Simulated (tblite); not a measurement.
Run report: C₇H₁₄, frequency calculation

C₇H₁₄, computed with GFN2-xTB harmonic vibrations, gas phase (tblite 0.8.0).

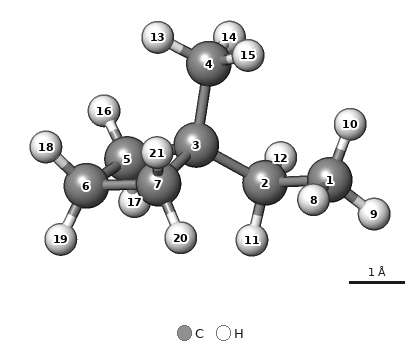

*The structure (ball-and-stick view, seen at a tilt; atoms are numbered from 1 in the order of the input).*

Bond lengths as drawn: C–C 1.52 to 1.55 Å and C–H 1.09 Å.

## The input
```
{"job": {"kind": "ir", "xc": "GFN2-xTB", "basis": "xTB"}, "charge": 0, "multiplicity": 1}
C      2.342210     0.056576     0.393385
C      1.252170    -0.111084    -0.660102
C     -0.155980     0.174385    -0.139020
C     -0.302483     1.609668     0.348630
C     -1.283810    -0.226403    -1.118377
C     -1.936509    -1.071824    -0.015673
C     -0.703270    -0.857440     0.873168
H      2.103499    -0.519152     1.284460
H      3.295517    -0.293711     0.003940
H      2.456474     1.099180     0.676345
H      1.280296    -1.137774    -1.033909
H      1.457644     0.551740    -1.504940
H     -1.335331     1.806694     0.627111
H     -0.016792     2.309137    -0.435112
H      0.322835     1.789542     1.219849
H     -1.882706     0.599051    -1.497903
H     -0.929195    -0.816994    -1.960804
H     -2.841283    -0.623382     0.389649
H     -2.150045    -2.105536    -0.280048
H     -0.078128    -1.744184     0.958193
H     -0.904033    -0.471549     1.870687
```

The first line tells a small driver script what to run in tblite; the rest is the geometry in Å.

Hardware: 1 CPU thread, shared host.

Run as:
```bash
OMP_NUM_THREADS=1 python <driver script> task.json out
```

## What the program printed
```
mode    cm-1     km/mol
  1      68.3      0.00
  2      97.7      0.01
  3     189.4      0.06
  4     218.2      0.10
  5     263.0      0.06
  6     335.9      0.20
  7     355.7      0.38
  8     390.7      0.04
  9     451.6      0.66
 10     646.6      0.44
 11     768.8      3.45
 12     816.1      4.67
 13     830.0      1.05
 14     864.5      0.16
 15     939.7      0.50
 16     953.1      1.32
 17     974.9      0.18
 18    1021.2      4.35
 19    1043.4      0.35
 20    1045.1      0.59
 21    1062.1      5.11
 22    1069.8      1.92
 23    1096.1      1.72
 24    1181.0      7.40
 25    1183.9      0.14
 26    1192.1      1.16
 27    1215.3      2.88
 28    1246.6      0.27
 29    1249.5      1.61
 30    1262.4      0.35
 31    1294.7     10.08
 32    1310.3      8.32
 33    1349.0      0.42
 34    1409.0      3.34
 35    1413.1      1.28
 36    1473.1      0.26
 37    1476.8      0.34
 38    1491.8      0.36
 39    1496.6      0.22
 40    1499.5      1.50
 41    1505.7      2.52
 42    1507.5      1.61
 43    1520.0      0.21
 44    2957.2     43.87
 45    2972.0     29.85
 46    2990.3      3.99
 47    3000.6      3.87
 48    3009.1     22.59
 49    3012.7     66.29
 50    3016.2     95.88
 51    3017.2     40.86
 52    3022.4     57.90
 53    3030.8     88.73
 54    3031.8     14.34
 55    3038.5     46.72
 56    3040.4     37.76
 57    3049.8     47.68
```

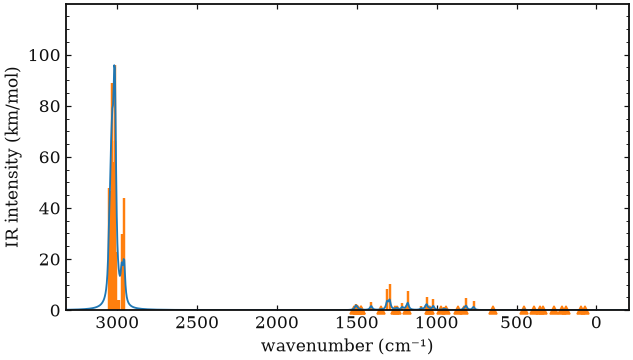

*Harmonic infrared spectrum, unscaled: sticks (degenerate modes added up, dark ones marked on the axis) with a Lorentzian envelope of 16 cm⁻¹ full width, scaled to the tallest stick.*

57 modes from 68 to 3050 cm⁻¹, none imaginary. The strongest line is at 3016 cm⁻¹ (96 km/mol).

## Results in brief

| quantity | value |
| --- | --- |
| outcome | converged |
| total energy | −602.0274 eV |
| zero-point energy | 121.4680 kcal/mol |
| wall time | 0.97 s |
| peak memory | 0.18 GiB |

Hardware: one thread of Arm Neoverse N1. The machine was shared with other jobs.
